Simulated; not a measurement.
# Calculations on AlH₂Cl₃

**1. Relaxation**

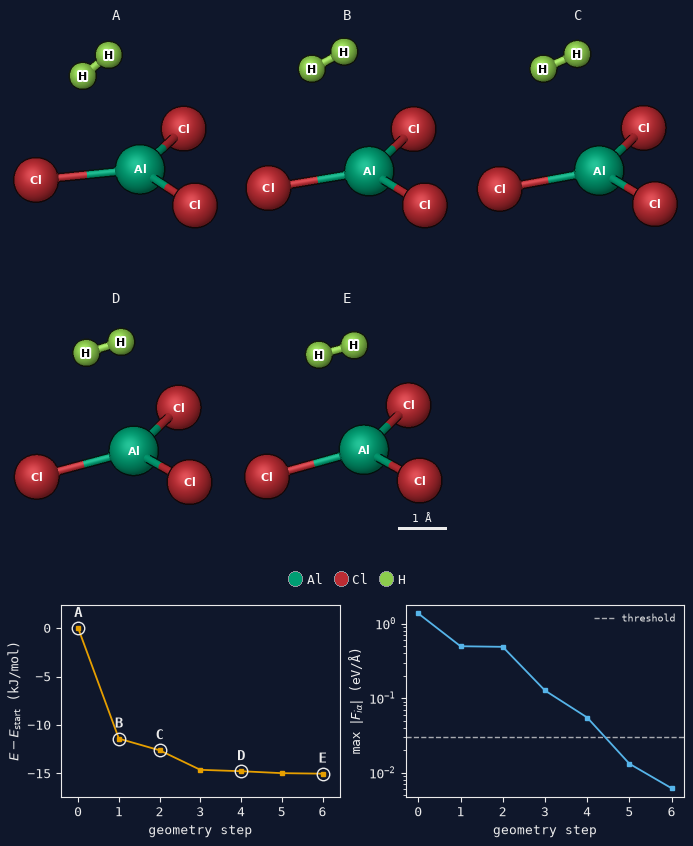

Frames of a relaxation of AlH$_{2}$Cl$_{3}$, marked on the history of the run. Style: ball-and-stick. Shown from a free direction.

The run was meant to prepare an end point of a later path (reaction) calculation, from a guessed geometry; whether the relaxed structure still is that end point isn't judged here.

These are results of RKS B3LYP/cc-pVDZ, not measurements. Settings: no spin polarisation; force threshold 0.03 eV/Å; at most 50 steps.

Question: Describe the path.

Answer: The atom that moves furthest after the best rigid fit is an H atom (0.35 Å). By element the largest moves are H 0.35 Å, Cl 0.32 Å, Al 0.16 Å. Among the contacts that change: Al–Cl 2.194 → 2.114 Å, H–H 0.721 → 0.766 Å, Al–Cl 2.106 → 2.112 Å. After 6 geometry steps the energy has fallen by 15.0 kJ/mol. Largest force component: 1.4 eV/Å at the start, 0.0062 eV/Å at the end. Cost: 13 s on 2 threads of Intel(R) Xeon(R) CPU @ 2.60GHz (Ice Lake), with other jobs on the host, peak memory 0.2 GiB. From step 0 to 1: a Cl atom moves most (0.19 Å), energy −11.4 kJ/mol. From step 1 to 2: an H atom moves most (0.07 Å), energy −1.21 kJ/mol. From step 2 to 4: an H atom moves most (0.17 Å), energy −2.16 kJ/mol. From step 4 to 6: an H atom moves most (0.09 Å), energy −0.25 kJ/mol.

Limits of the set-up: the start holds two separate molecules, 2.5 Å apart at their closest, whose relative position is a soft coordinate and is computed without a dispersion correction.

**2. Relaxation**

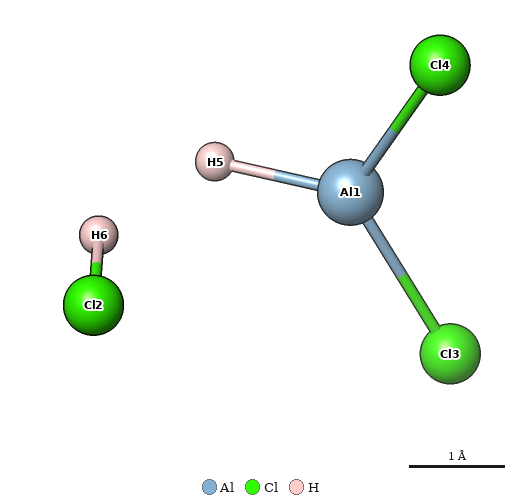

This is the input geometry for a relaxation of AlH2Cl3. Style: ball-and-stick. Shown at a tilt.

The run was meant to prepare an end point of a later path (reaction) calculation, from a guessed geometry; whether the relaxed structure still is that end point isn't judged here.

Level of theory: RKS B3LYP/cc-pVDZ.

Input file:
```yaml
crystal:
  periodic: [false, false, false]
  atoms:
    - { symbol: Al, position_ang: [0.029518, -0.560685, -0.52281] }
    - { symbol: Cl, position_ang: [0.01069, -0.136782, 2.878745] }
    - { symbol: Cl, position_ang: [1.843237, 0.285053, -1.218207] }
    - { symbol: Cl, position_ang: [-1.820592, 0.247456, -1.164274] }
    - { symbol: H, position_ang: [0.055696, -1.842129, 0.375804] }
    - { symbol: H, position_ang: [0.025351, -1.258513, 2.145742] }
basis:
  gaussian: { orbitals: cc-pVDZ }
hamiltonian:
  xc: b3lyp
relax:
  f_tol: 0.03
  max_steps: 50
```

Run as
```bash
dft run input.yaml --threads 2 --pin off --max-ram 3072MiB --backend cpu --events-out ev --progress --plain --runs-dir out
```

Q: Where does the relaxation end?

A: Over 7 accepted moves (8 points after the start) the energy falls by 0.188 eV. The largest force component goes from 0.78 to 0.0064 eV/Å. The line search rejected the trial step at point 6 of the run, counted from 0. Cl2 moves most after the best rigid fit: 0.65 Å. Largest moves by element: Cl 0.65 Å, H 0.55 Å, Al 0.12 Å. Near-neighbour distances that change, for instance: Al1–Cl2 3.428 → 2.752 Å, Cl2–H6 1.340 → 1.301 Å, Al1–Cl3 2.119 → 2.136 Å, Al1–H5 1.565 → 1.571 Å. Bond angles that change, for instance: Cl3–Al1–Cl4 119.7° → 117.1°.

Final geometry:

```xyz
6

Al    0.0243   -0.6289   -0.4239
Cl    0.0281    0.0304    2.2481
Cl    1.8306    0.3732   -0.9681
Cl   -1.8139    0.3213   -0.9544
H     0.0466   -2.1603   -0.0749
H     0.0283   -1.2013    2.6682
```

After the run, drawn alike:

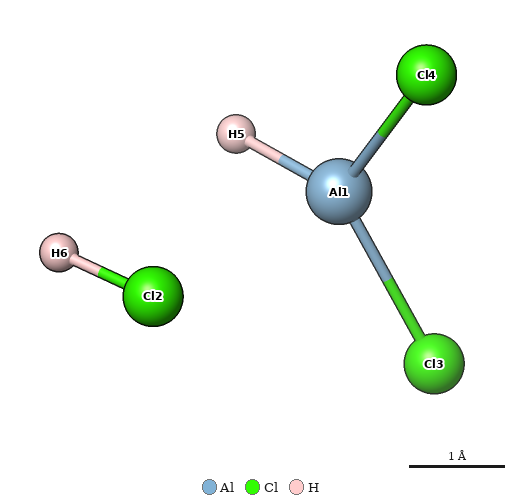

**3. Path**

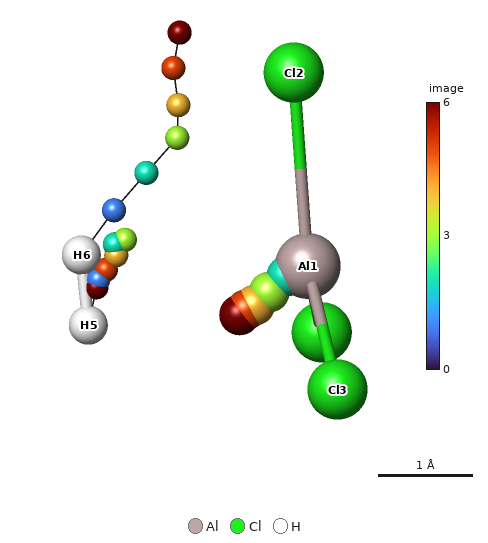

A search for the minimum-energy path of AlH₂Cl₃, made up at the start of AlCl3 and H2 by the nudged elastic band. Images are numbered from 0 (start) to 6 (end). The start is drawn whole; smaller spheres mark the moving atoms (Al, H) in the later images, joined by lines and coloured by the number of the image. A ball-and-stick model, seen face on.

Method: RKS B3LYP/cc-pVDZ.

Input
```yaml
crystal:
  periodic: [false, false, false]
  atoms:
    - { symbol: Al, position_ang: [0.00662, 0.175576, 0.208826] }
    - { symbol: Cl, position_ang: [-0.002968, 0.819657, 2.222693] }
    - { symbol: Cl, position_ang: [1.832286, 0.051553, -0.846576] }
    - { symbol: Cl, position_ang: [-1.817333, -0.033415, -0.83594] }
    - { symbol: H, position_ang: [0.075441, -2.24646, 0.505661] }
    - { symbol: H, position_ang: [0.049853, -2.032511, 1.240335] }
basis:
  gaussian: { orbitals: cc-pVDZ }
hamiltonian:
  xc: b3lyp
neb:
  order_check: false
  images: 5
  f_tol: 0.05
  max_iterations: 60
  final_atoms:
    - { symbol: Al, position_ang: [0.02739226, -0.61264319, -0.42537102] }
    - { symbol: Cl, position_ang: [0.0163688, -0.00512571, 2.25888912] }
    - { symbol: Cl, position_ang: [1.82213439, 0.42249675, -0.94536039] }
    - { symbol: Cl, position_ang: [-1.82139542, 0.32434677, -0.94235793] }
    - { symbol: H, position_ang: [0.06823597, -2.15012761, -0.10593054] }
    - { symbol: H, position_ang: [0.03116301, -1.244547, 2.65512975] }
  initial_path:
    images:
      - { positions_ang: [[0.00662, 0.175576, 0.208826], [-0.002968, 0.819657, 2.222693], [1.832286, 0.051553, -0.846576], [-1.817333, -0.033415, -0.83594], [0.075441, -2.24646, 0.505661], [0.049853, -2.032511, 1.240335]] }
      - { positions_ang: [[0.00356263, 0.11335509, 0.13455949], [-0.00325851, 0.56502674, 2.33684862], [1.86458374, 0.0243138, -0.94034714], [-1.85594555, -0.03887421, -0.93372954], [0.0782259, -2.0837332, 0.5431257], [0.05673079, -1.84568822, 1.35454187]] }
      - { positions_ang: [[0.00050526, 0.05113418, 0.06029298], [-0.00354903, 0.31039649, 2.45100423], [1.89688148, -0.00292539, -1.03411827], [-1.8945581, -0.04433342, -1.03151908], [0.08101081, -1.92100641, 0.58059041], [0.06360859, -1.65886544, 1.46874874]] }
      - { positions_ang: [[-0.00255211, -0.01108673, -0.01397354], [-0.00383954, 0.05576623, 2.56515985], [1.92917921, -0.03016459, -1.12788941], [-1.93317065, -0.04979263, -1.12930862], [0.08379571, -1.75827961, 0.61805511], [0.07048638, -1.47204266, 1.5829556]] }
      - { positions_ang: [[0.00742935, -0.21160555, -0.15110603], [0.00289657, 0.03546891, 2.46306961], [1.89349761, 0.12072252, -1.0670464], [-1.89591224, 0.0749205, -1.06699172], [0.07860913, -1.88889561, 0.37672656], [0.05737859, -1.39621078, 1.94034698]] }
      - { positions_ang: [[0.0174108, -0.41212437, -0.28823852], [0.00963268, 0.0151716, 2.36097937], [1.857816, 0.27160963, -1.00620339], [-1.85865383, 0.19963364, -1.00467483], [0.07342255, -2.01951161, 0.13539801], [0.0442708, -1.32037889, 2.29773837]] }
      - { positions_ang: [[0.02739226, -0.61264319, -0.42537102], [0.0163688, -0.00512571, 2.25888912], [1.82213439, 0.42249675, -0.94536039], [-1.82139542, 0.32434677, -0.94235793], [0.06823597, -2.15012761, -0.10593054], [0.03116301, -1.244547, 2.65512975]] }
```

Launched with:
```bash
dft run input.yaml --threads 2 --pin off --max-ram 3072MiB --backend cpu --events-out ev --progress --plain --runs-dir out
```

What moves, how far, and at what cost in energy?

Breaking: H–H (0.77 → 2.91 Å). Forming: Al–H (2.44 → 1.57 Å), Cl–H (3.02 → 1.30 Å). The highest point, image 3, lies 1.35 eV above the start and 0.32 eV above the end; the end is at +1.03 eV relative to the start. The band converged in 8 iterations, with a climbing image at the top.

Limits of the set-up: the start holds two separate molecules, 2.4 Å apart at their closest, whose relative position is a soft coordinate and is computed without a dispersion correction.

The run took 72 s on 2 threads of Intel(R) Xeon(R) CPU @ 2.60GHz (Ice Lake), on a shared host, peak memory 0.21 GiB.
